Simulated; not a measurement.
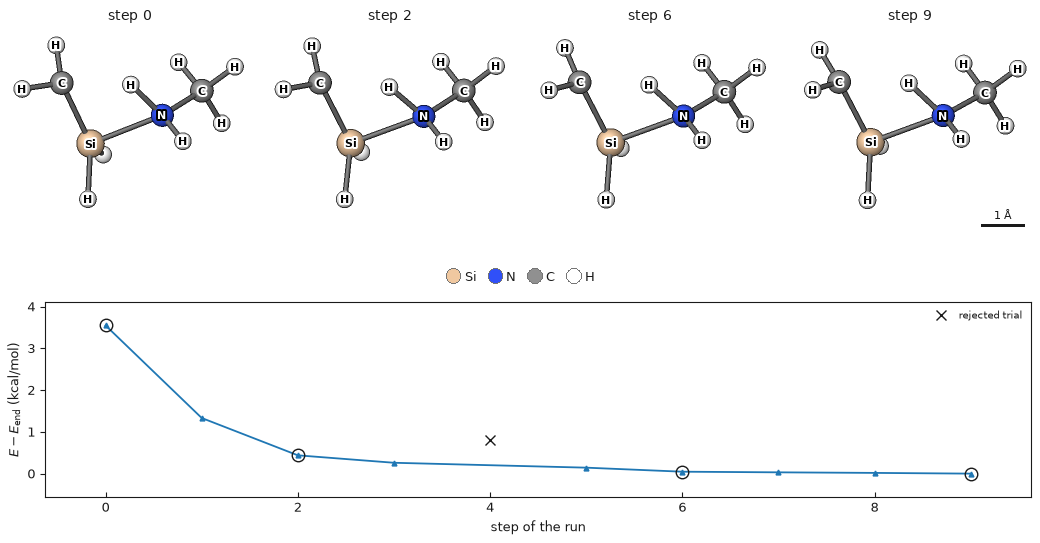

Frames of a constrained relaxation of C₂H₉NSi, marked on the history of the run. A ball-and-stick model, seen at a tilt.

The reaction that was planned forms N2–H5 and breaks Si1–N2, C4–H5 (atoms numbered from 1 in input order).

These are results of RKS PBE0-D4/def2-SVP, not measurements. Settings: held fixed: the distance between atoms 2 (N) and 5 (H), the distance between atoms 1 (Si) and 2 (N), the distance between atoms 4 (C) and 5 (H), counting from 1; force threshold 0.04 eV/Å; at most 150 steps.

Q: Describe the path.

A: Over 8 accepted moves (9 points after the start) the energy falls by 3.55 kcal/mol. Largest force component left free by the constraints: 1.1 eV/Å at the start, 0.03 eV/Å at the end. The line search rejected the trial step at point 4 of the run, counted from 0. The forces were under the threshold at step 6 (counted from 0), but the run went on from there. An H atom moves most after the best rigid fit: 0.42 Å. By element the largest moves are H 0.42 Å, C 0.11 Å, Si 0.03 Å, N 0.02 Å. Among the contacts that change: H–Si 1.464 → 1.497 Å, C–Si 1.817 → 1.791 Å, C–N 1.449 → 1.458 Å, H–N 1.014 → 1.023 Å. Bond angles that change, for instance: C–Si–H 133.1° → 122.7°, Si–N–H 79.4° → 73.1°, H–Si–H 105.5° → 109.9°. Among other motions, groups turn about C–Si by about 25°. From step 0 to 2: an H atom moves most (0.12 Å), energy −3.11 kcal/mol. From step 2 to 6: an H atom moves most (0.18 Å), energy −0.39 kcal/mol. From step 6 to 9: an H atom moves most (0.13 Å), energy −0.05 kcal/mol.

```csv
step,"E − E(0), kcal/mol","largest force component, eV/Å",note
0,0.00,1.1143,
1,-2.22,0.5894,
2,-3.11,0.2651,
3,-3.29,0.1206,
4,-2.75,0.3526,rejected
5,-3.40,0.0572,
6,-3.50,0.0276,
7,-3.52,0.1417,
8,-3.53,0.1140,
9,-3.55,0.0301,
```

Timing: a run of the PBE0-D4/def2-SVP calculation behind this (13 atoms in its input) took 18 s of wall time on 4 threads of Arm Neoverse V2. Command: `dft run in.yaml --threads 4 --pin off --events-out ev --progress --plain --max-ram 9574MiB`. The host was shared with other jobs. The program was a development build.
